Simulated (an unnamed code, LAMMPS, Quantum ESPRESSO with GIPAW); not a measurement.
# From local structure to NMR parameters in Si7Y4Al4O26

The model is an yttrium aluminosilicate glass of 41 atoms, Si7Y4Al4O26, relaxed by DFT.

```
Si Y Al O
1.0
     8.36257    0.04753    0.34696
     0.04753    8.29079   -0.02485
     0.34696   -0.02485    8.25255
Si Y Al O
7 4 4 26
Direct
  0.06948 0.53563 0.08561
  0.02047 0.55544 0.73473
  0.82571 0.99474 0.12421
  0.47608 0.81993 0.70110
  0.88220 0.07138 0.74953
  0.02788 0.81251 0.52124
  0.77809 0.34973 0.22861
  0.15439 0.92480 0.93330
  0.69329 0.59061 0.51407
  0.66378 0.64288 0.01515
  0.51658 0.17248 0.93778
  0.08399 0.36917 0.40284
  0.18888 0.03437 0.27592
  0.24619 0.15151 0.63370
  0.35798 0.46839 0.81194
  0.93248 0.66434 0.44840
  0.49019 0.44538 0.96514
  0.90733 0.96337 0.58270
  0.63351 0.47823 0.27522
  0.33353 0.96216 0.70214
  0.16597 0.44406 0.21695
  0.42224 0.62534 0.68281
  0.72830 0.18552 0.76599
  0.37811 0.27387 0.73101
  0.18137 0.86880 0.40643
  0.71954 0.84449 0.18104
  0.61036 0.82958 0.55250
  0.88621 0.45590 0.08595
  0.06770 0.13534 0.76861
  0.00198 0.03990 0.18052
  0.87041 0.95855 0.92185
  0.14049 0.49219 0.88827
  0.07152 0.72656 0.07878
  0.82772 0.56414 0.77697
  0.87831 0.32416 0.38578
  0.72128 0.17599 0.14304
  0.31325 0.05179 0.09285
  0.10483 0.43412 0.60017
  0.08694 0.74211 0.70189
  0.20637 0.18879 0.42653
  0.52994 0.83557 0.88744
```

Atoms are numbered through the whole cell, in this order.

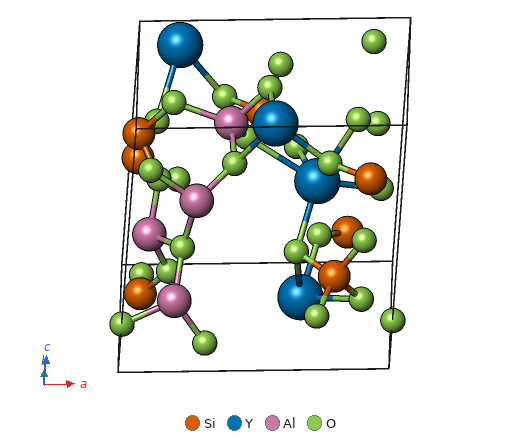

The relaxed model (silicon orange, yttrium blue, aluminium pink, oxygen green). Bonds to atoms that aren't drawn are left out. Some periodic images of atoms are drawn too.

| atom | surroundings | further | mean bond (Å) | bridge angle (°) |
| --- | --- | --- | --- | --- |
| Si1 | Q3 | next 2 Al, 2 Si (an anion bridges three) | 1.645 | 128 |
| Si2 | Q3 | next 2 Al, 2 Si (an anion bridges three) | 1.665 | 125 |
| Si3 | Q3 | next 1 Al, 2 Si | 1.664 | 142 |
| Si4 | Q2 | next 2 Al | 1.649 | 146 |
| Si5 | Q3 | next 1 Al, 2 Si | 1.648 | 135 |
| Si6 | Q3 | next 1 Al, 2 Si | 1.646 | 123 |
| Si7 | Q3 | next 1 Al, 2 Si | 1.654 | 129 |
| Y8 | Y[7] | - | 2.356 | - |
| Y9 | Y[6] | - | 2.408 | - |
| Y10 | Y[6] | - | 2.367 | - |
| Y11 | Y[6] | - | 2.396 | - |
| O16 | non-bridging Si-O | near 1 Y | 1.613 | - |
| O17 | non-bridging Al-O | near 2 Y | 1.759 | - |
| O18 | bridging Si-O-Si | - | 1.643 | 134 |
| O19 | non-bridging Si-O | near 2 Y | 1.624 | - |
| O20 | bridging Al-O-Si | near 1 Y | 1.752 | 154 |
| O21 | bridging Al-O-Si | - | 1.672 | 126 |
| O22 | bridging Al-O-Si | near 1 Y | 1.719 | 137 |
| O23 | non-bridging Si-O | near 1 Y | 1.586 | - |
| O24 | bridging Al-O-Al | near 1 Y | 1.746 | 132 |
| O25 | bridging Al-O-Si | - | 1.678 | 126 |
| O26 | non-bridging Si-O | near 1 Y | 1.589 | - |
| O27 | non-bridging Si-O | near 1 Y | 1.597 | - |
| O28 | bridging Si-O-Si | near 1 Y | 1.680 | 131 |
| O29 | bridging Al-O-Si | near 1 Y | 1.730 | 135 |
| O30 | bridging Al-O-Si | near 1 Y | 1.720 | 163 |
| O31 | bridging Si-O-Si | near 1 Y | 1.705 | 136 |
| O32 | O on 3 (AlSiSi) | - | 1.789 | - |
| O33 | non-bridging Si-O | near 1 Y | 1.585 | - |
| O34 | non-bridging Si-O | near 2 Y | 1.623 | - |
| O35 | bridging Al-O-Si | near 1 Y | 1.700 | 127 |
| O36 | bridging Si-O-Si | near 1 Y | 1.710 | 128 |
| O37 | non-bridging Al-O | near 2 Y | 1.770 | - |
| O38 | bridging Al-O-Si | - | 1.672 | 140 |
| O39 | bridging Si-O-Si | near 1 Y | 1.690 | 110 |
| O40 | O on 3 (AlAlAl) | - | 1.806 | - |
| O41 | non-bridging Si-O | near 2 Y | 1.644 | - |

Estimate the calculated NMR parameters of the sites listed (PBE; shieldings by GIPAW, field gradients by a separate PAW run).

Reference lines, from the same functional and files: 29Si: δ = (307.6 − σ) / 1.246, zero at TMS, fitted to 11 measured sites in Al2Si2O5(OH)4, Al2SiO5, BaSiO3, Li2Si2O5, LiAlSi2O6, Mg3Si4O10(OH)2, Na2Si2O5, SiO2 and SrLi2SiO4 and others, with a scatter of 1.4 ppm (standard error over the points kept). Those crystals were relaxed in atoms and cell by the unnamed code on the PAW set used for this model (soft_1). The σ that goes into the line is σ_iso plus the shape term of a spherical sample, 6.9 ppm here. The silicon line rests on four-coordinate oxides alone.

σ_iso holds no macroscopic shape term. C_Q is for 17O.

| atom | σ_iso (ppm) | span (ppm) | δ_iso (ppm) | C_Q (MHz) | η_Q |
| --- | --- | --- | --- | --- | --- |
| Si1 | 413.4 | 139.8 | -90.5 | - | - |
| Si2 | 405.4 | 132.9 | -84.1 | - | - |
| Si3 | 417.5 | 166.5 | -93.8 | - | - |
| Si4 | 404.7 | 96.2 | -83.5 | - | - |
| Si5 | 414.8 | 140.7 | -91.6 | - | - |
| Si6 | 406.7 | 104.5 | -85.1 | - | - |
| Si7 | 404.7 | 72.9 | -83.5 | - | - |
| Y8 | 2366.6 | 374.1 | - | - | - |
| Y9 | 2418.9 | 443.1 | - | - | - |
| Y10 | 2450.2 | 313.3 | - | - | - |
| Y11 | 2438.8 | 509.8 | - | - | - |
| O16 | 42.3 | - | - | -3.12 | 0.03 |
| O17 | -9.2 | - | - | 1.89 | 0.63 |
| O18 | 172.5 | - | - | -5.99 | 0.33 |
| O19 | 67.9 | - | - | -3.01 | 0.66 |
| O20 | 129.7 | - | - | -4.44 | 0.45 |
| O21 | 209.7 | - | - | -4.10 | 0.41 |
| O22 | 159.6 | - | - | -3.69 | 0.79 |
| O23 | 79.1 | - | - | -3.24 | 0.37 |
| O24 | 148.0 | - | - | -1.86 | 0.74 |
| O25 | 194.2 | - | - | -4.43 | 0.44 |
| O26 | 78.7 | - | - | -4.00 | 0.25 |
| O27 | -17.0 | - | - | -2.74 | 0.56 |
| O28 | 159.1 | - | - | -5.23 | 0.56 |
| O29 | 129.8 | - | - | -3.86 | 0.40 |
| O30 | 170.0 | - | - | -4.81 | 0.37 |
| O31 | 146.8 | - | - | -5.11 | 0.41 |
| O32 | 163.5 | - | - | 5.89 | 0.30 |
| O33 | 59.5 | - | - | -3.18 | 0.64 |
| O34 | 109.7 | - | - | -4.11 | 0.93 |
| O35 | 190.5 | - | - | -3.84 | 0.52 |
| O36 | 170.1 | - | - | -5.56 | 0.70 |
| O37 | 3.9 | - | - | -2.37 | 0.54 |
| O38 | 180.0 | - | - | -4.30 | 0.27 |
| O39 | 150.1 | - | - | 4.95 | 0.67 |
| O40 | 224.0 | - | - | 3.33 | 0.68 |
| O41 | 54.3 | - | - | -2.24 | 0.26 |

The mean 29Si shift falls with the number of bridging anions, by 5 ppm per bridge from Q2 to Q3, the order on which Qn assignments rest, though the sites also differ in their next neighbours, which move the shift too. Non-bridging oxygens have smaller couplings than bridging ones (mean P_Q 3.1 against 4.6 MHz), as their bonds to the modifiers are more ionic. Al-O-Si bridges have a mean P_Q of 4.3 MHz and Si-O-Si bridges 5.6 MHz, the drop that parts them in ¹⁷O MQMAS. Over the 6 sites of class Q3, δ_iso falls with the mean bridging angle, by 0.53 ppm for each degree (correlation -0.84; few points, so a rough guide). The shares of structural units belong to this one small cell, cooled at 100 K/ps, and are not those of a real glass. The swapped cations sit on sites inherited from the quenched model, so the network has not adjusted to them beyond a local relaxation. Non-bridging oxygen on aluminium is rare in real glasses unless modifiers are in large excess, and a fast quench makes more of it. In tests on four oxide crystals this set-up gave field gradients 4 to 9 % above those of a second PAW code at oxygen, and 6 % below at Al in corundum. Semilocal functionals place the empty d states of Y too low, which deshields neighbouring O and F too much. The response used a single k-point, (¼, ¼, ¼). In tests on three oxide cells of about 25 atoms that left errors of 1 to 3.5 ppm on Si and Al, under 1 ppm on B, Li and H and 5 to 12 ppm on O (r.m.s., against a shifted 2×2×2 mesh); other nuclei were not tested. Spans missed by up to 10 ppm on Si and Al and by tens of ppm on O, so none are given for anions.

Measured cost of this study's runs, whether or not they are used above (PBE, Y4Al4Si7O26, 41 atoms), on shared hosts:

| program | run | k-mesh | cutoff | hardware | wall time |
| --- | --- | --- | --- | --- | --- |
| unnamed code | SCF and fields at the nuclei | 2×2×2 | 420 eV | 4 threads of Arm Neoverse V1 | 30 s |

Each time is that of one step. Some steps read the files of earlier runs, which need not all be listed here.

[Logs are printed without paths, hosts, clocks, repeated set-up lines and the standing remarks that a program may print on its own settings, such as how far it seeks lower states.]

[Hosts, paths, dates, database ids (printed as entryN), source tags and the programs' standing remarks are cut or masked in the printed files.]

[Where a shifted k mesh is named, it is that of the shielding runs; field gradients and relaxations by the unnamed code can have run on the unshifted mesh.]

[This study's Quantum ESPRESSO runs used a patched development version (8.0dev).]
